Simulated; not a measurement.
# Ti2CO2 monolayer: phonon inputs changed

Aim: a phonon run on Ti2CO2 monolayer at the usual settings, then tests of other inputs against it.

Program: an electronic-structure code. Level of theory: DFT LDA, scalar-relativistic, plane waves, PAW. Results are calculated unless marked as measured.

### 1. Set-up

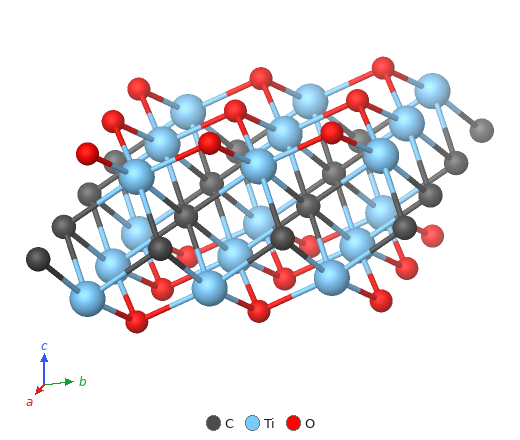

Start, viewed slightly off an axis; carbon dark grey, titanium blue, oxygen red. 3×3×1 cells are drawn. Some periodic images of atoms are drawn too.

The cell holds 5 atoms: 1 C, 2 Ti and 2 O. Cell: a = 2.977 Å, b = 2.977 Å, c = 32.600 Å, α = 90.0°, β = 90.0°, γ = 120.0°. Vacuum lies along c.

### 2. Zone-centre response

The cell comes from relaxations at this level that are not shown. The zone centre comes first: it holds the modes that light can see, as far as symmetry allows. The response to a homogeneous field gives the Born charges and the dielectric tensor.

Contents of input.yaml:

```yaml
crystal:
  lattice:
    - [2.9765392907, 0.0, 0.0]
    - [-1.4882696454, 2.5777586411, 0.0]
    - [0.0, 0.0, 32.6]
  atoms:
    - { symbol: C, position: [0.0, 0.0, 0.3067484663] }
    - { symbol: Ti, position: [0.3333333333, 0.6666666667, 0.3462553649] }
    - { symbol: Ti, position: [0.6666666667, 0.3333333333, 0.2672415676] }
    - { symbol: O, position: [0.6666666667, 0.3333333333, 0.3735501064] }
    - { symbol: O, position: [0.3333333333, 0.6666666667, 0.2399468261] }
  periodic: [true, true, false]
kpoints:
  mp_grid: { grid: [18, 18, 1] }
hamiltonian:
  xc: lda
scf:
  occupations: { method: fixed }
output:
  eigenvalues: true
phonons:
  method: dfpt
  dielectric: true
```

Command:

```console
dft run input.yaml --threads 4 --pin off --max-ram 14336MiB --backend cpu --events-out ev --progress --plain --runs-dir out
```

Numbers of over 12 decimals in the logs are rounded to 6 here.

Log:

```text
Warning: phonons.dielectric: true without phonons.rigid_motions: the static dielectric tensor ε⁰ will be withheld (ε∞, Z* and the rows of modes are given); for a crystal or a slab, whose only rigid motions are the translations, set phonons.rigid_motions: translations
Warning: crystal.symmetry: narrowed to the stabiliser of the run's FFT grids — unitary ops 12 → 6. A phonons.method: dfpt run fills in the rows of the dynamical matrix that it does not solve by its symmetry operations, which is exact only for operations that map its FFT grids onto themselves: filled in by any other, the frequencies could depend on the order in which like atoms are typed, or, by more than the grids' own error, on where the crystal sits among the grids' points. Excluded: 6 operations. The run can therefore solve more perturbations, solve them on more k-points, or both, and cost more. [rest of the remark cut]
Engine: dft, aarch64-unknown-linux-gnu
Pseudopotentials: kind: paw
Pseudopotential: C, paw, valence charge 4, recommended cutoff 420 eV (normal), C.paw
Pseudopotential: Ti, paw, valence charge 12, recommended cutoff 420 eV (normal), Ti.paw
Pseudopotential: O, paw, valence charge 6, recommended cutoff 420 eV (normal), O.paw
Functional definition: SPW92
  exchange = slater_x
  correlation = pw_c
Crystal: 5 atoms, lattice volume = 250.133 Å³
Basis set: ecut = 420 eV, 4753 PW (Γ), exchange–correlation on 40×40×450 points (8 copies of the dense FFT grid, shifted against one another)
Bands: 25, of which v1, the nominal top of the filled ones, is band 20 counted from 1 (19 counted from 0)
Symmetry: 12 space group operations
k-points: 91 of 324 (irreducible under 2 space group operations, time reversal used)
Non-local potential: C, projectors of the file, l = 0: 2, l = 1: 2, l = 2: 1
Non-local potential: Ti, projectors of the file, l = 0: 3, l = 1: 2, l = 2: 3, l = 3: 1
Non-local potential: O, projectors of the file, l = 0: 2, l = 1: 2, l = 2: 1
PAW form: soft (Blöchl's): semilocal exchange-correlation on the pseudo side does not see the compensation charge
PAW frozen core: C, regenerated for the run's functional, and the local potential with it (the file was generated under x = pbe(κ = 0.804, μ = 0.219515), c = pbe(β = 0.066725))
PAW frozen core: Ti, regenerated for the run's functional, and the local potential with it (the file was generated under x = pbe(κ = 0.804, μ = 0.219515), c = pbe(β = 0.066725))
PAW frozen core: O, regenerated for the run's functional, and the local potential with it (the file was generated under x = pbe(κ = 0.804, μ = 0.219515), c = pbe(β = 0.066725))
PAW one-centre angular grid: C, 110 points (default); XC on 64 Gauss nodes
PAW one-centre angular grid: Ti, 590 points (default); XC on 64 Gauss nodes
PAW one-centre angular grid: O, 110 points (default); XC on 64 Gauss nodes
Initial density: superposition of atomic densities (neutral atoms: chi_scale 0, normalization atom), corrected by the library's trained network
Initial wavefunctions: pseudopotential atomic-orbital guess
Functional: x = slater, c = lda
SCF iter   1: F=—  HF=-6259.664151 eV  |F-HF|=—  |Δ(HF+E_count)|=         —  Δρ=7.01e-3  dr2=1.16e-1  ethr=1.77e-3  ⟨swp⟩=6.9  Hψ=13026  notcnv=0  defer=228
preconditioner: auto → Resta (q_TF=auto, 2.010 Å⁻¹)  ε∞=2.7  [insulator: Δε(μ)=0.216 eV  Ē_g=8.761 eV  n_scr=20 (ndim 8)  ℏωp=11.5 eV  f_vac=0.778  ε∞_Penn≈2.7  vacuum switching on, ρ_ref=5.6e-3 e/Å³]
SCF iter   2: F=—  HF=-6259.651005 eV  |F-HF|=—  |Δ(HF+E_count)|=   1.31e-2  Δρ=5.54e-3  dr2=8.66e-2  ethr=2.91e-4  ⟨swp⟩=3.2  Hψ=5200  notcnv=0  defer=268
SCF iter   3: F=—  HF=-6259.637114 eV  |F-HF|=—  |Δ(HF+E_count)|=   1.39e-2  Δρ=1.65e-3  dr2=6.93e-3  ethr=2.16e-4  ⟨swp⟩=2.6  Hψ=3784  notcnv=0  defer=270
SCF iter   4: F=—  HF=-6259.636232 eV  |F-HF|=—  |Δ(HF+E_count)|=   8.82e-4  Δρ=4.27e-4  dr2=5.18e-4  ethr=1.73e-5  ⟨swp⟩=3.6  Hψ=5226  notcnv=0  defer=272
SCF iter   5: F=—  HF=-6259.636374 eV  |F-HF|=—  |Δ(HF+E_count)|=   1.42e-4  Δρ=2.09e-4  dr2=1.39e-4  ethr=1.29e-6  ⟨swp⟩=3.7  Hψ=5469  notcnv=0  defer=272
SCF iter   6: F=—  HF=-6259.636374 eV  |F-HF|=—  |Δ(HF+E_count)|=   1.37e-7  Δρ=1.13e-4  dr2=6.23e-5  ethr=3.47e-7  ⟨swp⟩=3.2  Hψ=4484  notcnv=0  defer=269
SCF iter   7: F=—  HF=-6259.636371 eV  |F-HF|=—  |Δ(HF+E_count)|=   3.69e-6  Δρ=2.86e-5  dr2=3.51e-6  ethr=1.56e-7  ⟨swp⟩=2.4  Hψ=3279  notcnv=0  defer=265
SCF iter   8: F=—  HF=-6259.636372 eV  |F-HF|=—  |Δ(HF+E_count)|=   1.55e-6  Δρ=7.88e-6  dr2=2.35e-7  ethr=8.78e-9  ⟨swp⟩=3.4  Hψ=4309  notcnv=0  defer=258
SCF iter   9: F=—  HF=-6259.636373 eV  |F-HF|=—  |Δ(HF+E_count)|=   3.07e-7  Δρ=1.75e-6  dr2=5.70e-9  ethr=5.88e-10  ⟨swp⟩=3.5  Hψ=4632  notcnv=0  defer=256
SCF iter  10: F=—  HF=-6259.636373 eV  |F-HF|=—  |Δ(HF+E_count)|=   5.27e-9  Δρ=2.66e-7  dr2=1.21e-10  ethr=1.42e-11  ⟨swp⟩=3.2  Hψ=4863  notcnv=0  defer=255
SCF iter  11: F=-6259.636373 eV  HF=-6259.636373 eV  |F-HF|=4.00e-11  |Δ(HF+E_count)|=  7.09e-11  Δρ=5.53e-8  dr2=3.82e-12  ethr=1.00e-12  ⟨swp⟩=23.9  Hψ=20833  notcnv=0
SCF 1 converged in 11 iterations: F = -6259.636373 eV  dr2 = 3.82e-12
  greatest PAW one-centre occupation: 0.999 electrons in one spin orbital (limit 2), on the Ti atom at site 2 (counted from 0), in its partial waves of l = 0
DFPT response loops at Γ: preconditioner auto → none (the input reference at scf.mixing.eps_inf says where Resta's filter doesn't serve); β = 0.50; Broyden in place of MSR1
── the response to a field inside a basis, on 20×20×1 k-points: an SCF that follows is theirs, and a resumed run solves both again ──
Bands: 21, of which v1, the nominal top of the filled ones, is band 20 counted from 1 (19 counted from 0)
k-points: 110
Initial density: handed on by an earlier stage of this run
Initial wavefunctions: pseudopotential atomic-orbital guess (no wavefunctions were taken with the density)
Eigensolver: Dense (110 Hₖ)
SCF iter   1: F=—  HF=-6259.631919 eV  |F-HF|=—  |Δ(HF+E_count)|=         —  Δρ=1.96e-4  dr2=2.31e-5  ethr=1.00e-1
preconditioner: auto → Resta (q_TF=auto, 2.010 Å⁻¹)  ε∞=3.2  [insulator: Δε(μ)=0.292 eV  Ē_g=7.736 eV  n_scr=20 (ndim 8)  ℏωp=11.5 eV  f_vac=0.777  ε∞_Penn≈3.2  vacuum switching on, ρ_ref=4.3e-3 e/Å³]
SCF iter   2: F=—  HF=-6259.631912 eV  |F-HF|=—  |Δ(HF+E_count)|=   6.62e-6  Δρ=8.93e-5  dr2=1.57e-5  ethr=5.77e-8
SCF iter   3: F=—  HF=-6259.631911 eV  |F-HF|=—  |Δ(HF+E_count)|=   1.34e-6  Δρ=6.92e-5  dr2=7.82e-6  ethr=3.94e-8
SCF iter   4: F=—  HF=-6259.631909 eV  |F-HF|=—  |Δ(HF+E_count)|=   1.47e-6  Δρ=8.71e-6  dr2=2.28e-7  ethr=1.95e-8
SCF iter   5: F=-6259.631909 eV  HF=-6259.631909 eV  |F-HF|=7.96e-8  |Δ(HF+E_count)|=   2.62e-8  Δρ=5.50e-6  dr2=9.86e-8  ethr=5.70e-10
SCF 1 converged in 5 iterations: F = -6259.631909 eV  dr2 = 9.86e-8
  greatest PAW one-centre occupation: 0.999 electrons in one spin orbital (limit 2), on the Ti atom at site 1 (counted from 0), in its partial waves of l = 0
DFPT response loops at Γ: mixed as the last ones told, above
SCF converged after 11 iterations
Free energy (F): -6259.636373 eV
Harris-Foulkes:  -6259.636373 eV  (|F-HF|=4.00e-11)
Internal energy: -6259.636373 eV  (E = F + TS)
E sigma→0 (E₀):  -6259.636373 eV
Fermi energy:    -5.994550 eV
--- Per-component energies (eV) ---
  E_band       = -1039.544033
  E_kinetic    = 987.551995
  E_local      = -120947.146953  (includes V_loc(G=0)·N_el)
  E_nonlocal   = 143.624270
  E_hartree    = 59844.488926
  E_xc         = -389.798054
  E_vxc        = -493.996322  (∫ρ·V_xc dr)
  E_paw        = -2380.167359  (= ΣΔE_a)
  E_vpaw       = -418.560218  (= ΣTr[D̂ρ^β])
  E_aug_tail   = 0.005294  (compensation charges beyond the density's cutoff)
  E_ewald      = 56480.896933
  E_core_change = 0.908576  (= ΣΔE_core)
  E_smearing   = -0.000000  (= −TS)
  E_closure    = 0.000000  (closes the sum)
  Σ components = -6259.636373   (vs F -6259.636373, Δ=0.00e0)
--- Band table (eV; the first three rows and the last of 91) ---
  k-point 0: bands = [... 16 lower, -10.7905, -7.1966, -5.9945, -5.9945, -5.3965, -5.3965, -4.5239, -4.5239, ... 1 higher]
  k-point 1: bands = [... 16 lower, -10.6895, -7.1289, -6.4358, -6.2941, -5.2036, -5.0953, -4.6417, -4.5127, ... 1 higher]
  k-point 2: bands = [... 16 lower, -10.4734, -7.2033, -7.0030, -6.7304, -5.2265, -4.7500, -4.5173, -4.3762, ... 1 higher]
  k-point 90: bands = [... 16 lower, -10.2521, -9.0437, -8.8255, -8.5273, -5.0311, -4.2895, -4.1413, -3.6466, ... 1 higher]
--- Phonons (Γ-DFPT): 10 representative perturbations + reference, on 91 of 324 k-points (Σ response iterations 53) ---
  ASR residual: 6.294e-5 → 0.000e0 eV/Å²; symmetrization residual: 8.555e-6 eV/Å²
  The last average, over the group as it would stand without the narrowing to the FFT grids, took up to 1.438e-6 eV/Å² of the zone centre's force constants
  ASR residual per site (eV/Å²): 6.08e-5 2.79e-5 2.60e-5 6.29e-5 6.09e-5
  Γ frequencies (cm⁻¹): 0.00 0.00 0.00 142.70 142.70 277.57 277.57 295.96 446.96 446.96 540.05 540.05 601.56 612.20 782.05
  ε∞ (high-frequency dielectric tensor):
        5.311202     0.000000     0.000000
        0.000000     5.311202     0.000000
        0.000000     0.000000     1.164743
  α∞ (the layer's polarisability for a field applied outside it; Å, Gaussian; ε∞ is over the cell's 32.600 Å):
       11.184230     0.000000     0.000000
        0.000000    11.184230     0.000000
        0.000000     0.000000     0.427381
  ε⁰ (static dielectric tensor): not given — the deck does not say what the cell's rigid motions are, and on a molecule in a box or a wire the rigid rotations would enter the sum over the modes at Γ. For a crystal or a slab, whose only rigid motions are the translations, set phonons.rigid_motions: translations.
  Born effective charges Z* (e; rows j = field, columns β = displacement):
    site 0:
        -5.79528   -0.00000    0.00000
        -0.00000   -5.79528    0.00000
        -0.00000   -0.00000   -0.23664
    site 1:
         7.00860    0.00000    0.00000
         0.00000    7.00860    0.00000
         0.00000    0.00000    0.44160
    site 2:
         7.00860    0.00000    0.00000
         0.00000    7.00860    0.00000
         0.00000    0.00000    0.44160
    site 3:
        -4.11096   -0.00000   -0.00000
        -0.00000   -4.11096   -0.00000
        -0.00000   -0.00000   -0.32327
    site 4:
        -4.11096   -0.00000   -0.00000
        -0.00000   -4.11096   -0.00000
        -0.00000   -0.00000   -0.32327
  Z* charge neutrality: 3.245e-3 e pre-enforcement
  solved inside a basis spanned on kpoints, on 20×20×1 k-points transformed towards the longest dipole: ε∞ is read to err by 2.6e-2, Z* by 2.6e-2 e (field_mesh: kpoints solves on kpoints); Z* is corrected for what the basis lacks
  optical modes at Γ without the LO–TO term, one row a degenerate level:
      ω (cm⁻¹)  modes    IR ((D/Å)²/amu)
        142.70      2             0.0000
        277.57      2           307.8703
        295.96      1             0.0000
        446.96      2             0.0000
        540.05      2            13.3308
        601.56      1             0.4338
        612.20      1             0.0000
        782.05      1             0.1631
```

Elapsed: 5.5 min, on 4 threads of Arm Neoverse V1, shared host; peak memory 2.6 GiB; 21 min of CPU time.

This run has no spin polarisation, although Ti can carry a moment.

Numbers from this step:

```yaml
gap_on_the_k_mesh: 0.2652 eV
sum_rule_residual_before_enforcement: 6.29e-5 eV/Å²
miss_of_the_charge_sum_rule: 0.003245 e
estimated_error_of_the_dielectric_tensor: 0.02559
estimated_error_of_the_born_charges: 0.02630 e
point_group: -3m
area_per_atom: 1.535 Å²
highest_optical_mode_at_the_zone_centre_no_lo_to_term: 782.0 cm⁻¹
lowest_optical_zone_centre_mode: 142.7 cm⁻¹
largest_born_charge_third_of_the_trace: 4.820 e
```

Without the LO-TO term. Patterns of degenerate modes are one choice out of their space. The modes at Γ (shares of kinetic energy by element, %):

```csv
mode,frequency (cm⁻¹),symmetry,C %,Ti %,O %
1,0.0,acoustic,9,69,23
2,0.0,acoustic,9,69,23
3,0.0,acoustic,9,69,23
4,142.7,Eg,0,88,12
5,142.7,Eg,0,88,12
6,277.6,Eu,23,31,46
7,277.6,Eu,23,31,46
8,296.0,A1g,0,67,33
9,447.0,Eg,0,12,88
10,447.0,Eg,0,12,88
11,540.0,Eu,69,0,31
12,540.0,Eu,69,0,31
13,601.6,A2u,1,23,77
14,612.2,A1g,0,33,67
15,782.0,A2u,91,9,0
```

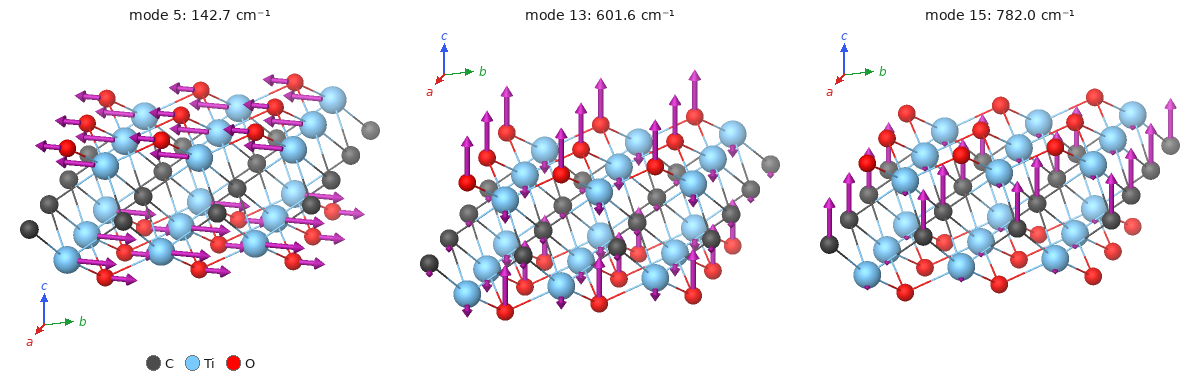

Displacement patterns of modes 5, 13 and 15 at Γ; arrows are exaggerated. 3×3×1 cells are drawn. Some periodic images of atoms are drawn too.

Before it was imposed, the acoustic sum rule was missed by 6.3e-5 eV/Å² and the charge sum rule by 0.0032 e. Small misses are needed for a sound result but don't prove that mesh and cutoff are converged. The lowest optical mode is real, 143 cm⁻¹.

### 3. Response at finite wavevector

Stability and thermal properties need the whole zone. Linear response on a 4×4×1 q mesh gives force constants as far as a supercell of that size would, and the tensors from the zone-centre run are typed in so that the long-range dipole term is interpolated apart.

input.yaml, the sections that differ from step 2:

```yaml
kpoints:
  mp_grid: { grid: [20, 20, 1] }
phonons:
  method: dfpt
  qmesh: [4, 4, 1]
  temperatures: { t_max: 1000, t_step: 50 }
  qpath:
    path:
      - [0.0, 0.0, 0.0]
      - [0.5, 0.0, 0.0]
      - [0.33333333, 0.33333333, 0.0]
      - [0.0, 0.0, 0.0]
    npoints: 10
  isolated: true
  non_analytic_term:
    high_frequency_dielectric_tensor: [[5.3112, 0.0, 0.0], [0.0, 5.3112, 0.0], [0.0, 0.0, 1.1647]]
    born_effective_charges:
      - { species: C, tensor: [[-5.7953, 0.0, 0.0], [0.0, -5.7953, 0.0], [0.0, 0.0, -0.2366]] }
      - { species: Ti, tensor: [[7.0086, 0.0, 0.0], [0.0, 7.0086, 0.0], [0.0, 0.0, 0.4416]] }
      - { species: Ti, tensor: [[7.0086, 0.0, 0.0], [0.0, 7.0086, 0.0], [0.0, 0.0, 0.4416]] }
      - { species: O, tensor: [[-4.111, 0.0, 0.0], [0.0, -4.111, 0.0], [0.0, 0.0, -0.3233]] }
      - { species: O, tensor: [[-4.111, 0.0, 0.0], [0.0, -4.111, 0.0], [0.0, 0.0, -0.3233]] }
    source: "zone-centre run at this cell"
# crystal, hamiltonian, scf, output: as in step 2
```

Log:

```text
Warning: phonons: the dynamical matrix that this run interpolates holds no multipole term above the dipole-dipole one, and a site of this crystal is no centre of inversion, so its interpolated transverse optical and acoustic branches and sound speeds can stay off near Gamma, and the density of states and the thermodynamics with them. What a run solves at a wave vector of phonons.qpoints, Gamma apart, where the deck admits one, is free of this, and under fd what a larger phonons.supercell samples
[...]
Crystal: 5 atoms, lattice volume = 250.133 Å³
Basis set: ecut = 420 eV, 4753 PW (Γ), exchange–correlation on 40×40×450 points (8 copies of the dense FFT grid, shifted against one another)
Bands: 25, of which v1, the nominal top of the filled ones, is band 20 counted from 1 (19 counted from 0)
Symmetry: 12 space group operations
k-points: 44 of 400 (irreducible under 6 space group operations, time reversal used)
[...]
SCF iter   1: F=—  HF=-6259.664266 eV  |F-HF|=—  |Δ(HF+E_count)|=         —  Δρ=7.01e-3  dr2=1.16e-1  ethr=1.77e-3  ⟨swp⟩=6.8  Hψ=6226  notcnv=0  defer=111
[...]
SCF iter  11: F=-6259.636507 eV  HF=-6259.636507 eV  |F-HF|=1.09e-10  |Δ(HF+E_count)|=  1.96e-10  Δρ=5.59e-8  dr2=3.85e-12  ethr=1.00e-12  ⟨swp⟩=22.0  Hψ=10766  notcnv=0
SCF 1 converged in 11 iterations: F = -6259.636507 eV  dr2 = 3.85e-12
[...]
NSCF: frozen V_eff on 44 k-points
[...]
DFPT response loops at q = (0, 0, 0) (fractional): preconditioner auto → none (the input reference at scf.mixing.eps_inf says where Resta's filter doesn't serve); β = 0.50; Broyden in place of MSR1
[...]
SCF converged after 11 iterations
Free energy (F): -6259.636507 eV
[...]
Internal energy: -6259.636507 eV  (E = F + TS)
E sigma→0 (E₀):  -6259.636507 eV
Fermi energy:    -5.994613 eV
[...]
--- Band table (eV; the first three rows and the last of 44) ---
  k-point 0: bands = [... 16 lower, -10.7904, -7.1967, -5.9946, -5.9946, -5.3964, -5.3964, -4.5238, -4.5238, ... 1 higher]
  k-point 1: bands = [... 16 lower, -10.7069, -7.1404, -6.3693, -6.2511, -5.2203, -5.1378, -4.6375, -4.5157, ... 1 higher]
  k-point 2: bands = [... 16 lower, -10.5204, -7.0737, -6.9902, -6.6455, -5.2032, -4.7961, -4.5573, -4.4273, ... 1 higher]
  k-point 43: bands = [... 16 lower, -10.2806, -9.3000, -8.9646, -8.8953, -4.8668, -4.3999, -4.3946, -3.5224, ... 1 higher]
--- Phonons (Γ-DFPT): 10 representative perturbations + reference (Σ response iterations 51) ---
  ASR residual: 6.418e-5 → 0.000e0 eV/Å²; symmetrization residual: 8.637e-6 eV/Å²
[...]
ASR residual per site (eV/Å²): 6.42e-5 2.36e-5 2.13e-5 4.50e-5 4.32e-5
[...]
--- Phonons (arbitrary-q DFPT): 4 irreducible q on the 4×4×1 mesh ---
  q = [0.0000, 0.0000, 0.0000] (star 1, of the zone-centre solve; hermiticity 6.19e-7, symmetrization 4.87e-11, taken by the last average 1.04e-7): -0.00 -0.00 -0.00 142.76 142.76 279.07 279.07 295.94 447.01 447.01 540.19 540.19 601.57 612.16 782.05
  q = [0.0000, 0.2500, 0.0000] (star 6, 15 solved perturbations on 210 of 400 k-point pairs; hermiticity 3.92e-7, symmetrization 1.32e-8, taken by the last average 1.46e-7): 132.73 146.38 182.71 251.74 261.50 310.15 349.41 383.75 418.89 499.29 552.24 563.37 577.95 695.54 741.38
[...]
q = [0.2500, 0.2500, 0.0000] (star 6, 10 solved perturbations in 3050 linear systems a pass and spin channel, the states on 400 of 400 k-point pairs; hermiticity 2.51e-7, symmetrization 4.24e-11, taken by the last average 7.54e-8): 157.47 211.82 217.11 294.06 344.06 390.12 431.07 437.97 449.13 458.24 533.85 541.36 614.38 682.46 698.72
  sum rule: each row above includes the acoustic sum rule's correction from the zone centre's row sums; it moved no ω² by more than (1.21 cm⁻¹)²
  mesh force constants: q→R imaginary residual 2.55e-18; ASR residual 6.418e-5 → 0.000e0 eV/Å²; symmetrization residual 1.066e-14 eV/Å²
  interpolated dispersion: 31 rows × 15 modes
  density of states and harmonic sums: on the 24×24×1 q-mesh, interpolated from the force constants of a 4×4×1 supercell (with the dipole–dipole term of supplied tensors)
  largest difference from the sums on the solved wave vectors: F 3.60e-2 eV, S 5.20e-5 and C_V 1.54e-5 eV/K
  zero-point energy: 0.386473 eV/cell   skipped modes (ω ≤ 0): 3   left out of the sums: 3.47e-4 of the cell's modes: C_V's classical limit lies that fraction below 3 k_B per atom; for a crystal, a wire or a layer, F and S can be off by more, and a phonons.interpolated_qmesh denser along its periods is the remedy for the sampling
```

The job ended after 30 min (4 threads; peak memory 4.8 GiB; 2 h of CPU time).

Numbers from this step:

* gap on the k-mesh: 0.2653 eV
* sum-rule residual before enforcement: 6.42e-5 eV/Å²
* lowest frequency on the path: 0 cm⁻¹
* highest frequency on the path or at a solved wavevector: 782.0 cm⁻¹
* mean frequency: 414.4 cm⁻¹
* lowest optical zone-centre mode: 142.8 cm⁻¹
* lowest mode on the q mesh (acoustic modes at Γ apart): 132.7 cm⁻¹
* zero-point energy per atom: 77.29 meV
* heat capacity at 300 K: 17.80 J/(mol atoms K)
* vibrational entropy at 300 K: 14.83 J/(mol atoms K)

Frequencies (cm⁻¹) solved at each irreducible wavevector; negative means imaginary. Frequencies by wavevector, by row:

```
q in reciprocal lattice units  star  mode 1  mode 2  mode 3  mode 4  mode 13  mode 14  mode 15
                        0 0 0     1       0       0       0   142.8    601.6    612.2      782
                     0 0.25 0     6   132.7   146.4   182.7   251.7      578    695.5    741.4
                     0 -0.5 0     3   181.1   186.7   199.8   206.8    574.7    652.7    733.2
                  0.25 0.25 0     6   157.5   211.8   217.1   294.1    614.4    682.5    698.7
```

Symmetry leaves 4 wavevectors to solve. The lowest mode among them, the acoustic zeros apart, lies at q = (0, 0.25, 0) and is real, 133 cm⁻¹.

(Continued in part 2 of 2.)

[Logs are printed without paths, hosts, clocks, repeated set-up lines and the standing remarks that a program may print on its own settings, such as how far it seeks lower states.]

[Hosts, paths, dates, database ids (printed as entryN), source tags and the programs' standing remarks are cut or masked in the printed files.]
